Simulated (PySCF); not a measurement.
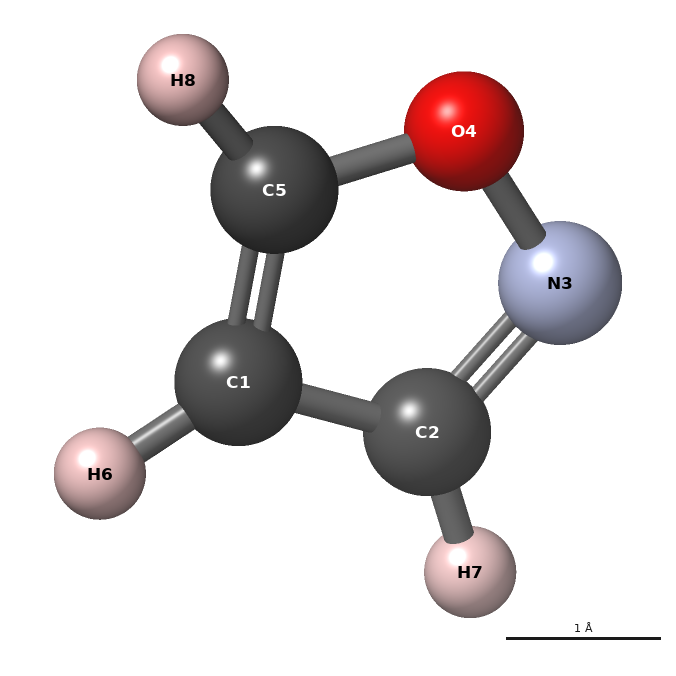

Atoms carry their numbers in the input. The computed structure is the end point of a PBE0-D3(BJ)/def2-SVP optimisation. No frequency run is at hand to confirm it as a minimum.

> Describe the coordination of atom 4.

O4 has 2 neighbours (N3 at 1.36, C5 at 1.33 Å); the arrangement is bent.

> How are the neighbours of atom 2 arranged?

C2 has 3 neighbours (C1 at 1.42, N3 at 1.31, H7 at 1.09 Å); the arrangement is trigonal planar.

> How are the neighbours of atom 1 arranged?

C1 has 3 neighbours (C2 at 1.42, C5 at 1.36, H6 at 1.09 Å); the arrangement is trigonal planar.

> Describe the coordination of atom 3.

N3 has 2 neighbours (C2 at 1.31, O4 at 1.36 Å); the arrangement is bent.

> What is the dihedral angle C2–C1–C5–O4?

0° in size, that is syn (eclipsed).

Time and hardware: the PBE0-D3(BJ)/def2-SVP geometry optimisation behind this (8 atoms in its input) took 12 s of wall time on one thread of Arm Neoverse V2, with a peak memory of 0.36 GiB. The host was shared with other jobs.
